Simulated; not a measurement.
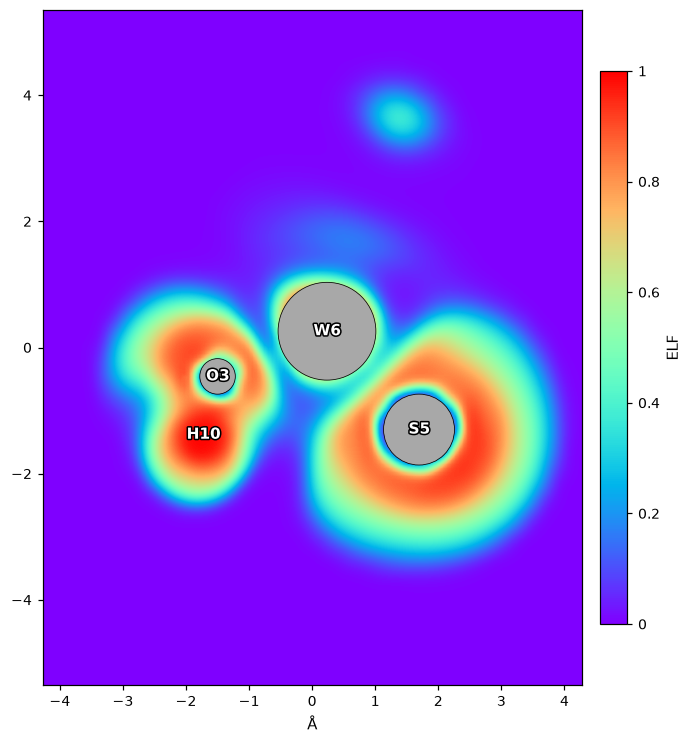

Figure. CH4O2S2W (SMILES C[O][W]([OH])(=[S])=[S]). ELF on the plane of atoms O3, W6 and S5. Grey discs cover the atomic cores.

Geometry: PBE0-D4/def2-SVP; core potentials replace the inner electrons of W.

All numbers below come from isolated molecule in a Gaussian basis; Kohn-Sham density functional theory, functional PBE0.

| atom | x (Å) | y (Å) | z (Å) |
| --- | --- | --- | --- |
| C | 0.6919 | -1.6977 | 0.6221 |
| O | -0.0659 | -0.7593 | -0.0879 |
| O | -0.7873 | 1.4777 | -2.0657 |
| S | 1.2523 | 2.1252 | 0.4244 |
| S | -2.1211 | 1.5266 | 0.9560 |
| W | -0.4452 | 1.0371 | -0.2738 |
| H | 1.6645 | -1.2667 | 0.9121 |
| H | 0.8578 | -2.5779 | -0.0172 |
| H | 0.1483 | -2.0083 | 1.5286 |
| H | -1.6431 | 1.7311 | -2.4312 |

Question: Describe what can be read from this map.

Answer:
- The section cuts through O, S, W and H sites.
- W–S (2.14 Å): the ELF peaks at about 0.75 in the valence shell of S, 0.8 Å from its nucleus, and is about 0.50 at the midpoint.
- O–H (0.96 Å): the ELF climbs to about 1 towards the hydrogen, as it does in any bond to H: a covalent bond by its length.

The run behind this (10 atoms in its input) needed 9.6 s of wall time on 2 threads of Arm Neoverse V1. The command was `dft run input.yaml --threads 2 --pin off --max-ram 6090MiB --events-out events.jsonl --progress --plain --runs-dir runs`. The host was shared, and the program was a development build.
